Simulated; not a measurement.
# An O vacancy in corundum Al2O3, 119 atoms, charge +2, part 4 of 4

unnamed code, PAW. Earlier steps stand in the parts before.

## (5) Single point with HSE06

File in.yaml:

```yaml
crystal:
  lattice:
    - [9.547862, 0.000000, 0.000000]
    - [-4.773931, 8.268691, 0.000000]
    - [0.000000, 0.000000, 13.013576]
  atoms:
    - { symbol: Al, position: [0.332061, 0.164144, 0.184402] }
    - { symbol: Al, position: [0.333508, 0.664255, 0.186040] }
    - { symbol: Al, position: [0.835199, 0.168092, 0.181658] }
    - { symbol: Al, position: [0.833144, 0.665567, 0.185372] }
    - { symbol: Al, position: [0.168746, 0.335543, 0.018451] }
    - { symbol: Al, position: [0.166653, 0.834214, 0.019747] }
    - { symbol: Al, position: [0.667092, 0.334981, 0.017422] }
    - { symbol: Al, position: [0.668004, 0.833995, 0.018171] }
    - { symbol: Al, position: [0.162847, 0.328384, 0.313555] }
    - { symbol: Al, position: [0.166272, 0.829689, 0.313248] }
    - { symbol: Al, position: [0.666400, 0.327643, 0.307923] }
    - { symbol: Al, position: [0.665111, 0.843477, 0.306249] }
    - { symbol: Al, position: [0.164969, 0.333646, 0.518149] }
    - { symbol: Al, position: [0.168548, 0.834375, 0.519119] }
    - { symbol: Al, position: [0.662327, 0.314434, 0.505810] }
    - { symbol: Al, position: [0.666970, 0.834749, 0.530646] }
    - { symbol: Al, position: [0.998988, 0.995709, 0.350834] }
    - { symbol: Al, position: [0.000472, 0.496230, 0.350667] }
    - { symbol: Al, position: [0.496238, 0.994786, 0.350427] }
    - { symbol: Al, position: [0.489100, 0.478536, 0.355585] }
    - { symbol: Al, position: [0.001331, 0.000943, 0.146241] }
    - { symbol: Al, position: [0.000807, 0.500858, 0.146437] }
    - { symbol: Al, position: [0.500457, 0.000840, 0.144875] }
    - { symbol: Al, position: [0.500662, 0.499748, 0.148784] }
    - { symbol: Al, position: [0.005408, 0.008606, 0.649456] }
    - { symbol: Al, position: [0.996673, 0.497470, 0.648490] }
    - { symbol: Al, position: [0.498896, 0.002604, 0.649843] }
    - { symbol: Al, position: [0.493718, 0.507550, 0.640686] }
    - { symbol: Al, position: [0.002756, 0.004625, 0.854224] }
    - { symbol: Al, position: [0.002418, 0.503822, 0.853357] }
    - { symbol: Al, position: [0.502580, 0.004204, 0.852980] }
    - { symbol: Al, position: [0.500473, 0.502434, 0.849325] }
    - { symbol: Al, position: [0.336160, 0.172101, 0.684861] }
    - { symbol: Al, position: [0.329880, 0.670871, 0.687657] }
    - { symbol: Al, position: [0.832126, 0.168566, 0.686840] }
    - { symbol: Al, position: [0.848722, 0.686445, 0.696145] }
    - { symbol: Al, position: [0.327911, 0.160584, 0.480668] }
    - { symbol: Al, position: [0.331231, 0.665445, 0.482205] }
    - { symbol: Al, position: [0.834320, 0.160113, 0.481009] }
    - { symbol: Al, position: [0.848200, 0.664723, 0.483109] }
    - { symbol: Al, position: [0.334849, 0.169544, 0.980930] }
    - { symbol: Al, position: [0.335561, 0.669137, 0.981202] }
    - { symbol: Al, position: [0.834492, 0.169615, 0.979414] }
    - { symbol: Al, position: [0.833171, 0.667716, 0.981290] }
    - { symbol: Al, position: [0.167943, 0.337357, 0.814309] }
    - { symbol: Al, position: [0.172592, 0.839369, 0.817503] }
    - { symbol: Al, position: [0.667487, 0.337355, 0.813278] }
    - { symbol: Al, position: [0.667235, 0.837140, 0.814446] }
    - { symbol: O, position: [0.150647, 0.996505, 0.249769] }
    - { symbol: O, position: [0.153120, 0.497781, 0.250533] }
    - { symbol: O, position: [0.652962, 0.003668, 0.247054] }
    - { symbol: O, position: [0.653767, 0.501836, 0.256775] }
    - { symbol: O, position: [0.333452, 0.014155, 0.083102] }
    - { symbol: O, position: [0.335405, 0.515049, 0.084879] }
    - { symbol: O, position: [0.834284, 0.013604, 0.083159] }
    - { symbol: O, position: [0.832198, 0.514012, 0.083830] }
    - { symbol: O, position: [0.995813, 0.147566, 0.250237] }
    - { symbol: O, position: [0.999130, 0.650437, 0.250299] }
    - { symbol: O, position: [0.498586, 0.148718, 0.247381] }
    - { symbol: O, position: [0.503620, 0.650085, 0.256791] }
    - { symbol: O, position: [0.345298, 0.343809, 0.250644] }
    - { symbol: O, position: [0.348103, 0.843864, 0.251182] }
    - { symbol: O, position: [0.847910, 0.345957, 0.248123] }
    - { symbol: O, position: [0.841360, 0.839704, 0.254550] }
    - { symbol: O, position: [0.181751, 0.168469, 0.083490] }
    - { symbol: O, position: [0.181741, 0.667636, 0.083732] }
    - { symbol: O, position: [0.681551, 0.167800, 0.081095] }
    - { symbol: O, position: [0.680294, 0.666769, 0.084682] }
    - { symbol: O, position: [0.180894, 0.014474, 0.582902] }
    - { symbol: O, position: [0.176914, 0.513770, 0.582982] }
    - { symbol: O, position: [0.680315, 0.016137, 0.584567] }
    - { symbol: O, position: [0.163241, 0.176329, 0.416098] }
    - { symbol: O, position: [0.163911, 0.677270, 0.417843] }
    - { symbol: O, position: [0.668854, 0.170506, 0.412881] }
    - { symbol: O, position: [0.636383, 0.568459, 0.507098] }
    - { symbol: O, position: [0.011507, 0.327950, 0.415468] }
    - { symbol: O, position: [0.011980, 0.829615, 0.416442] }
    - { symbol: O, position: [0.507391, 0.311175, 0.410061] }
    - { symbol: O, position: [0.519183, 0.823912, 0.416664] }
    - { symbol: O, position: [0.015717, 0.184110, 0.916378] }
    - { symbol: O, position: [0.014294, 0.682828, 0.916988] }
    - { symbol: O, position: [0.514758, 0.184872, 0.915382] }
    - { symbol: O, position: [0.515733, 0.682531, 0.914912] }
    - { symbol: O, position: [0.998933, 0.350279, 0.749670] }
    - { symbol: O, position: [0.010252, 0.858812, 0.753280] }
    - { symbol: O, position: [0.507776, 0.356799, 0.741287] }
    - { symbol: O, position: [0.499914, 0.850979, 0.750794] }
    - { symbol: O, position: [0.488119, 0.320981, 0.084430] }
    - { symbol: O, position: [0.487906, 0.818820, 0.084334] }
    - { symbol: O, position: [0.987601, 0.320682, 0.082528] }
    - { symbol: O, position: [0.985415, 0.819569, 0.084286] }
    - { symbol: O, position: [0.488258, 0.169804, 0.581464] }
    - { symbol: O, position: [0.478538, 0.675963, 0.587380] }
    - { symbol: O, position: [0.984505, 0.167794, 0.582406] }
    - { symbol: O, position: [0.977891, 0.662993, 0.585843] }
    - { symbol: O, position: [0.333062, 0.320394, 0.580655] }
    - { symbol: O, position: [0.331019, 0.822755, 0.584049] }
    - { symbol: O, position: [0.828573, 0.320247, 0.581771] }
    - { symbol: O, position: [0.839597, 0.823636, 0.587452] }
    - { symbol: O, position: [0.319442, 0.483472, 0.418385] }
    - { symbol: O, position: [0.317436, 0.980761, 0.416386] }
    - { symbol: O, position: [0.819230, 0.479670, 0.417031] }
    - { symbol: O, position: [0.812279, 0.965960, 0.418738] }
    - { symbol: O, position: [0.321987, 0.335973, 0.915246] }
    - { symbol: O, position: [0.321683, 0.836454, 0.917284] }
    - { symbol: O, position: [0.820869, 0.337327, 0.915332] }
    - { symbol: O, position: [0.820199, 0.834145, 0.915518] }
    - { symbol: O, position: [0.349420, 0.005750, 0.750153] }
    - { symbol: O, position: [0.347621, 0.503507, 0.748633] }
    - { symbol: O, position: [0.849150, 0.003391, 0.750358] }
    - { symbol: O, position: [0.843422, 0.504312, 0.745898] }
    - { symbol: O, position: [0.156098, 0.159335, 0.748798] }
    - { symbol: O, position: [0.150356, 0.656031, 0.750496] }
    - { symbol: O, position: [0.653580, 0.156324, 0.750045] }
    - { symbol: O, position: [0.655028, 0.656030, 0.742711] }
    - { symbol: O, position: [0.169030, 0.489202, 0.916503] }
    - { symbol: O, position: [0.168287, 0.989274, 0.918131] }
    - { symbol: O, position: [0.667172, 0.489519, 0.914380] }
    - { symbol: O, position: [0.668140, 0.988423, 0.916538] }
  symmetry: { detect: false }
kpoints:
  mp_grid: { grid: [1, 1, 1], shift: [0.25, 0.25, 0.25] }
hamiltonian:
  xc: hse06
total_charge: 2
scf:
  occupations: { method: fermi_dirac, width: 0.01 }
output:
  forces: true
  eigenvalues: true
  populations: true
  charged_corrections: { epsilon: 10 }
  eigenstates: { kpoints: [[0.25, 0.25, 0.25]], e_range: [-6.0, 6.0], localisation: true }
  write_density: true
  write_potential: true
  elf: true
  volumetric_format: npy
```

Command:

```console
> dft run in.yaml --threads 4 --pin off --max-ram 61750MiB --runs-dir r --events-out ev --progress --plain --backend cuda --devices 0, --max-vram 37GiB
```

What it wrote:

```text
Pseudopotentials: kind: paw
Functional definition: HSE06
  parameter a = 0.25
  parameter omega = 0.11/bohr
  exchange = pbe_x - a*pbe_x_sr(omega) + a*exact_x_sr(omega)
  correlation = pbe_c
Crystal: 119 atoms, lattice volume = 1027.400 Å³
Basis set: ecut = 420 eV, 20023 PW (Γ), exchange–correlation on 128×128×180 points (8 copies of the dense FFT grid, shifted against one another)
Bands: 403, of which v1, the nominal top of the filled ones, is band 284 counted from 1 (283 counted from 0)
Symmetry: 1 space group operations
k-points: 1
Non-local potential: Al, projectors of the file, l = 0: 2, l = 1: 2, l = 2: 1
Non-local potential: O, projectors of the file, l = 0: 2, l = 1: 2, l = 2: 1
PAW form: soft (Blöchl's): semilocal exchange-correlation on the pseudo side does not see the compensation charge
PAW frozen core: Al, regenerated for the run's functional, and the local potential with it (the file was generated under x = pbe(κ = 0.804, μ = 0.2195149727645171), c = pbe(β = 0.06672455060314922))
PAW frozen core: O, regenerated for the run's functional, and the local potential with it (the file was generated under x = pbe(κ = 0.804, μ = 0.2195149727645171), c = pbe(β = 0.06672455060314922))
PAW one-centre angular grid: Al, 110 points (default); XC on 64 Gauss nodes
PAW one-centre angular grid: O, 110 points (default); XC on 96 Gauss nodes
Initial density: superposition of atomic densities (neutral atoms scaled as one to the charged cell's electrons: chi_scale 0, normalization atom), corrected by the library's trained network
Initial wavefunctions: pseudopotential atomic-orbital guess
Functional: x = pbe(κ = 0.804, μ = 0.2195149727645171), c = pbe(β = 0.06672455060314922), warm-up for x = pbe(κ = 0.804, μ = 0.2195149727645171) + 0.25 (exact − pbe) at short range (hse, ω = 0.20786987370883472 Å⁻¹), c = pbe(β = 0.06672455060314922); HSE06 as pw.x's `hse` composes it (authors' and Libxc's form: `xc: wpbeh`)
SCF iter   1: F=—  HF=-66282.846387 eV  |F-HF|=—  |Δ(HF+E_count)|=         —  Δρ=7.86e-3  dr2=7.97e-1  ethr=1.77e-3  ⟨swp⟩=18.0  Hψ=2424  notcnv=0
preconditioner: auto → none  [insulator: Δε(μ)=4.368 eV  Ē_g=17.355 eV  σ=0.010 eV  W_gap=1.00  n_scr=250 (ndim 8)  ℏωp=27.6 eV  f_vac=0.000  D(μ)=0.00/eV (n_scr^D=0)]
iter 2 solved again at ethr=1.28e-5 eV; its pass at ethr=1.40e-4 eV (dr2=7.26e-2 eV) is discarded
SCF iter   2: F=—  HF=-66282.684912 eV  |F-HF|=—  |Δ(HF+E_count)|=   1.61e-1  Δρ=1.89e-3  dr2=7.30e-2  ethr=1.28e-5  ⟨swp⟩=6.0  Hψ=2243  notcnv=0  defer=24
SCF iter   3: F=—  HF=-66282.676209 eV  |F-HF|=—  |Δ(HF+E_count)|=   8.70e-3  Δρ=7.52e-4  dr2=1.38e-2  ethr=1.28e-5  ⟨swp⟩=16.0  Hψ=1134  notcnv=0  defer=11
SCF iter   4: F=-66282.673812 eV  HF=-66282.674317 eV  |F-HF|=5.05e-4  |Δ(HF+E_count)|=   1.89e-3  Δρ=2.62e-4  dr2=6.42e-4  ethr=2.44e-6  ⟨swp⟩=8.0  Hψ=1245  notcnv=0  defer=33
SCF 1 stopped early in 4 iterations: F = -66282.673812 eV  dr2 = 6.42e-4
Initial density: handed on by an earlier stage of this run
Initial wavefunctions: those handed on with the density
Functional: x = pbe(κ = 0.804, μ = 0.2195149727645171) + 0.25 (exact − pbe) at short range (hse, ω = 0.20786987370883472 Å⁻¹), c = pbe(β = 0.06672455060314922); HSE06 as pw.x's `hse` composes it (authors' and Libxc's form: `xc: wpbeh`)
Exchange kernel: α = 0.2500, screened, ω = 0.2079 Å⁻¹, Wigner–Seitz truncation, v(0) = 896.8962 eV·Å³, q-mesh 1×1×1, nearest image of the exchange supercell L = 9.55 Å, pair-density grid 48×48×64, without the augmentation charges, whose exchange is taken in its separable form (sized by the pseudopotential files, 60×60×90 at the most)
Frozen-core exchange: fock
SCF iter   1: F=—  HF=-66299.031716 eV  |F-HF|=—  |Δ(HF+E_count)|=         —  Δρ=7.50e-3  dr2=3.23e-1  ethr=1.13e-6  ⟨swp⟩=20.0  Hψ=2301  notcnv=0
preconditioner: auto → none  [insulator: Δε(μ)=6.030 eV  Ē_g=19.834 eV  σ=0.010 eV  W_gap=1.00  n_scr=250 (ndim 8)  ℏωp=27.6 eV  f_vac=0.000  D(μ)=0.00/eV (n_scr^D=0)]
SCF iter   2: F=—  HF=-66298.910762 eV  |F-HF|=—  |Δ(HF+E_count)|=   1.21e-1  Δρ=3.62e-3  dr2=7.40e-2  ethr=1.13e-6  ⟨swp⟩=6.0  Hψ=1621  notcnv=0
SCF iter   3: F=—  HF=-66299.080237 eV  |F-HF|=—  |Δ(HF+E_count)|=   1.69e-1  Δρ=1.89e-3  dr2=3.68e-2  ethr=1.13e-6  ⟨swp⟩=8.0  Hψ=1695  notcnv=0
SCF iter   4: F=—  HF=-66299.077514 eV  |F-HF|=—  |Δ(HF+E_count)|=   2.72e-3  Δρ=1.68e-3  dr2=2.79e-2  ethr=1.13e-6  ⟨swp⟩=6.0  Hψ=1602  notcnv=0
SCF iter   5: F=—  HF=-66299.070755 eV  |F-HF|=—  |Δ(HF+E_count)|=   6.76e-3  Δρ=5.62e-4  dr2=3.82e-3  ethr=1.13e-6  ⟨swp⟩=5.0  Hψ=1034  notcnv=0
SCF iter   6: F=—  HF=-66299.069892 eV  |F-HF|=—  |Δ(HF+E_count)|=   8.62e-4  Δρ=1.21e-4  dr2=2.66e-4  ethr=5.44e-7  ⟨swp⟩=5.0  Hψ=728  notcnv=0
SCF iter   7: F=—  HF=-66299.071301 eV  |F-HF|=—  |Δ(HF+E_count)|=   1.41e-3  Δρ=1.12e-4  dr2=1.29e-4  ethr=2.26e-8  ⟨swp⟩=8.0  Hψ=1492  notcnv=0
SCF iter   8: F=-66299.071267 eV  HF=-66299.071268 eV  |F-HF|=1.58e-6  |Δ(HF+E_count)|=   3.25e-5  Δρ=1.70e-5  dr2=6.13e-6  ethr=2.21e-8  ⟨swp⟩=4.0  Hψ=705  notcnv=0
SCF 2 stopped early in 8 iterations: F = -66299.071267 eV  dr2 = 6.13e-6
  Residual-converged pass: ⟨swp⟩=4.0  Hψ=1036  notcnv=0  max |occ|·‖R‖ = 4.7e-6 eV (tolerance 6.7e-6 eV)  dr2=5.71e-6  dr2_onsite=1.13e-7  max |Δocc| = 0.0e0
hybrid outer 1: dexx = +1.922e-1 eV, tail = 1.94e-4 eV
SCF iter   1: F=—  HF=-66299.070388 eV  |F-HF|=—  |Δ(HF+E_count)|=         —  Δρ=4.39e-5  dr2=1.54e-5  ethr=1.71e-7  ⟨swp⟩=20.0  Hψ=1317  notcnv=0
preconditioner: auto → none  [insulator: Δε(μ)=5.989 eV  Ē_g=19.822 eV  σ=0.010 eV  W_gap=1.00  n_scr=250 (ndim 8)  ℏωp=27.6 eV  f_vac=0.000  D(μ)=0.00/eV (n_scr^D=0)]
SCF iter   2: F=—  HF=-66299.070386 eV  |F-HF|=—  |Δ(HF+E_count)|=   1.90e-6  Δρ=1.26e-5  dr2=5.03e-7  ethr=2.21e-9  ⟨swp⟩=4.0  Hψ=817  notcnv=0
SCF iter   3: F=—  HF=-66299.070387 eV  |F-HF|=—  |Δ(HF+E_count)|=   1.43e-6  Δρ=6.03e-6  dr2=1.26e-7  ethr=5.82e-11  ⟨swp⟩=14.0  Hψ=1566  notcnv=0  defer=12
SCF iter   4: F=-66299.070387 eV  HF=-66299.070387 eV  |F-HF|=1.32e-9  |Δ(HF+E_count)|=   4.01e-8  Δρ=1.27e-6  dr2=6.91e-9  ethr=1.95e-11  ⟨swp⟩=6.0  Hψ=792  notcnv=0  defer=8
SCF 3 converged in 4 iterations: F = -66299.070387 eV  dr2 = 6.91e-9
  Residual-converged pass: ⟨swp⟩=2.0  Hψ=687  notcnv=0  max |occ|·‖R‖ = 2.8e-6 eV (tolerance 3.4e-6 eV)  dr2=6.95e-9  dr2_onsite=4.80e-10  max |Δocc| = 0.0e0
[... from here the SCF cycle lines were not kept, up to the last twenty ...]
hybrid outer 2: dexx = +1.465e-6 eV, tail = 4.26e-8 eV, Δε = 1.90e-3 eV (about 2.93e-5 eV left of the loop's levels), ΔF = 3.28e-3 eV/Å (tail 2.21e-4)
NSCF: frozen V_eff on 1 k-points
hybrid SCF converged: 2 outer / 12 inner (+4 warm-up), last move |dexx| = 1.47e-6 eV, tail = 4.26e-8 eV
Stability not checked: this state was not tested for a lower state beside it, because the functional holds exact exchange (a hybrid, or Hartree-Fock), whose exchange loop this test does not read (fock_operator; see scf.lower_state_search)
Free energy (F): -66299.070387 eV
Harris-Foulkes:  -66299.070387 eV  (|F-HF|=1.34e-9)
Internal energy: -66299.070387 eV  (E = F + TS)
E sigma→0 (E₀):  -66299.070387 eV
Fermi energy:    9.568255 eV
--- Per-component energies (eV) ---
  E_band       = -303.327821
  E_kinetic    = 14054.928961
  E_local      = -23928.351591  (includes V_loc(G=0)·N_el)
  E_nonlocal   = 3742.479358
  E_hartree    = 8947.817975
  E_xc         = -5855.374749
  E_vxc        = -6587.762122  (∫ρ·V_xc dr)
  E_exx        = -1609.781525  (= α·E_x^exact, valence–valence)
  E_paw        = -33518.882899  (= ΣΔE_a)
  E_vpaw       = -2260.879794  (= ΣTr[D̂ρ^β])
  E_aug_tail   = 0.177752  (compensation charges beyond the density's cutoff)
  E_ewald      = -28128.038039
  E_core_change = -4.045558  (= ΣΔE_core)
  E_smearing   = -0.000000  (= −TS)
  E_closure    = -0.000072  (closes the sum)
  E_deformation_potential = 36.971296  (in the stress; not in F)
  Σ components = -66299.070387   (vs F -66299.070387, Δ=0.00e0)
--- Forces (eV/Å), atoms counted from 1 ---
  atom   1  Al     0.00951286    -0.00818059    -0.04799673
  atom   2  Al    -0.02893639    -0.00797491    -0.05388679
[... 9 atoms left out ...]
  atom  12  Al    -0.07402305     0.12092266    -0.08093608
[... 2 atoms left out ...]
  atom  15  Al     0.09630523    -0.21030113    -0.18280205
  atom  16  Al    -0.08120972     0.11220174     0.08129660
[... 3 atoms left out ...]
  atom  20  Al    -0.07710361    -0.21741693    -0.12488808
[... 7 atoms left out ...]
  atom  28  Al    -0.18127067     0.01467663     0.05193233
[... 7 atoms left out ...]
  atom  36  Al     0.06084071     0.13129114     0.07928835
[... 3 atoms left out ...]
  atom  40  Al     0.08714177    -0.03011946     0.08632178
[... 34 atoms left out ...]
  atom  75  O      0.22745625     0.12717840    -0.01368781
[... 2 atoms left out ...]
  atom  78  O     -0.01907474     0.06626144     0.04877711
[... 16 atoms left out ...]
  atom  95  O     -0.09319304    -0.02834226    -0.06136868
[... 3 atoms left out ...]
  atom  99  O     -0.04255520     0.00116236     0.03426774
[... 2 atoms left out ...]
  atom 102  O     -0.01203237     0.00875547     0.05889409
[... 12 atoms left out ...]
  atom 115  O      0.07920185     0.00649476    -0.05058072
[... 4 atoms left out ...]
  max |Σ_I F_I| component: 3.20e-5 eV/Å
--- Charged-cell corrections in eV (Makov–Payne, q = +2.000 e, ε = 10.000) ---
  F (periodic)     = -66299.070387  (uncorrected; the corrections below are reported, never added to it)
  E_corr1          = +0.773591  (monopole, q²α_M/2εL)
  F Makov-Payne    = -66298.296797  (F + E_corr1; no measured alignment; for a localised charge, not one spread in a band: unchecked)
--- Band table (eV) ---
  k-point 0: bands = [... 272 lower levels ..., "5.9434", "5.9677", "5.9935", "6.0119", "6.0230", "6.0702", "6.1014", "6.1558", "6.1698", "6.1847", "6.2598", "6.5742", "12.5623", "14.0628", "15.3471", "15.4446", "15.8925", "16.0438", "16.2002", "16.4424", "16.5620", "16.8932", "17.0538", "17.1955", ... 107 higher levels ...]
--- Löwdin populations: 119 sites ---
  site symbol       q [e]
     0     Al      1.6512
     1     Al      1.6546
[... 12 atoms left out ...]
    14     Al      1.6300
[... 12 atoms left out ...]
    27     Al      1.6576
[... 7 atoms left out ...]
    35     Al      1.6159
[... 3 atoms left out ...]
    39     Al      1.6552
[... 37 atoms left out ...]
    77      O      6.8255
[... 16 atoms left out ...]
    94      O      6.8151
[... 3 atoms left out ...]
    98      O      6.8140
[... 2 atoms left out ...]
   101      O      6.8142
[... 12 atoms left out ...]
   114      O      6.8056
[... 4 atoms left out ...]
  spilling = 0.008222 (of n_electrons = 568.000000)
```

Run time: 40 s. Hardware: 1 × NVIDIA H100 80GB HBM3 with 4 threads of AMD EPYC 7R13, shared host; peak host memory 3.1 GiB.

At the single k point (¼, ¼, ¼) the filled levels end at 6.574 eV and the empty ones begin at 12.562 eV, a spacing of 5.99 eV. This point lies off Γ, so the spacing can exceed the gap by much.

The states next to the gap (eigenstates.tsv), from the top filled level:

| level (eV) | spin | filling | atoms sharing it | main element | its share | largest atom |
| --- | --- | --- | --- | --- | --- | --- |
| -0.50 | both | 2.00 | 56.2 | O | 0.94 | – |
| -0.47 | both | 2.00 | 52.2 | O | 0.93 | – |
| -0.42 | both | 2.00 | 60.7 | O | 0.94 | – |
| -0.40 | both | 2.00 | 53.7 | O | 0.94 | – |
| -0.39 | both | 2.00 | 54.1 | O | 0.94 | – |
| -0.31 | both | 2.00 | 51.1 | O | 0.94 | – |
| 0.00 | both | 2.00 | 4.6 | O | 0.95 | O75 (0.41) |
| 5.99 | both | 0.00 | 17.1 | O | 0.52 | O75 (0.14) |

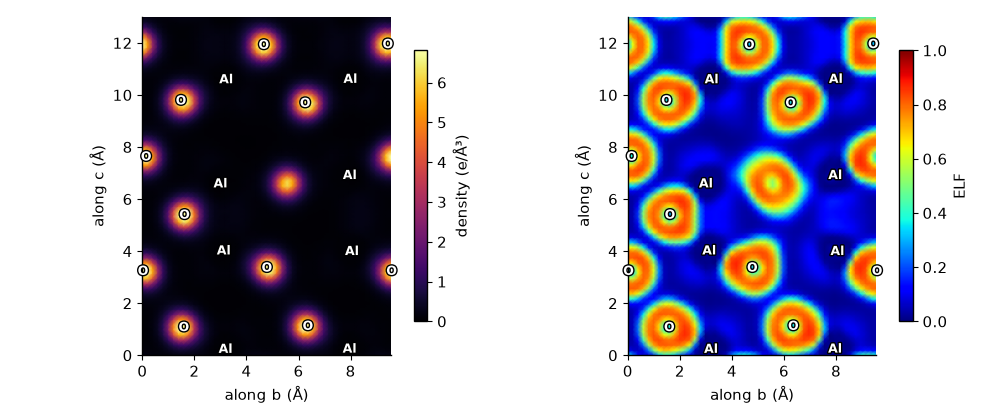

Density (left) and ELF (right) in a lattice plane of the grid's cell (edges 9.55 and 13.01 Å, at 0.666 of the third edge), which holds Al and O. Only atoms in the plane are labelled; the density scale stops at 6.81 e/Å³. Both are smooth fields of the valence electrons: close to the nuclei they are not physical.

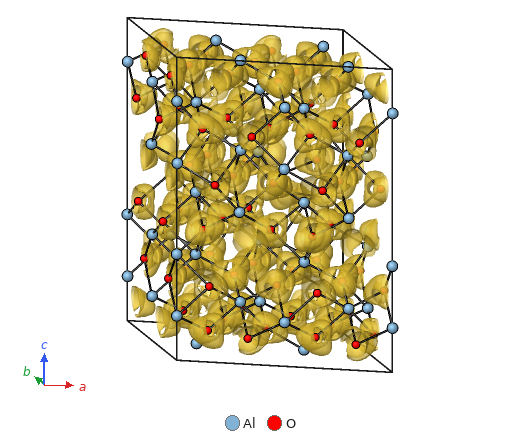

Surface of ELF = 0.81, drawn in one cell.

Outside the cores ELF peaks at 0.88 on the O–Al line, 0.7 Å from O; 0.87 in the shell around O, 0.7 Å from O.

## (6) Outcome

The summary covers parts 1 to 4.

| level | time | top filled to lowest empty (eV) |
| --- | --- | --- |
| PBEsol, relaxation | 15 s (GPU) | 3.69 |
| HSE06 | 45 s (GPU) | 5.32 |
| HSE06, at the band's top | 40 s (GPU) | 5.99 |

| quantity | value |
| --- | --- |
| relaxation | 6 recorded steps, 4.75 eV gained |
| largest shift | 0.30 Å (Al28) |
| barrier forwards, backwards | 1.78, 1.78 eV |
| jump | O by 2.57 Å |
| band iterations | 9 |
| top less start by HSE06 | 1.96 eV |

**Reading.** Relaxation gains 4.75 eV, with shifts up to 0.30 Å (Al28). Part of this undoes the random shake of the start. The PBEsol barrier is 1.78 eV forwards and 1.78 eV back, about 69 times kT at 300 K, without charge corrections. The cell's size and k points aren't converged for it. The top is a first-order saddle. On the same two geometries HSE06 gives 1.96 eV. At the same k points, PBEsol gives a spacing 1.63 eV smaller than the 5.32 eV of HSE06. In a defect cell this spacing can involve defect levels, so it need not be the gap.
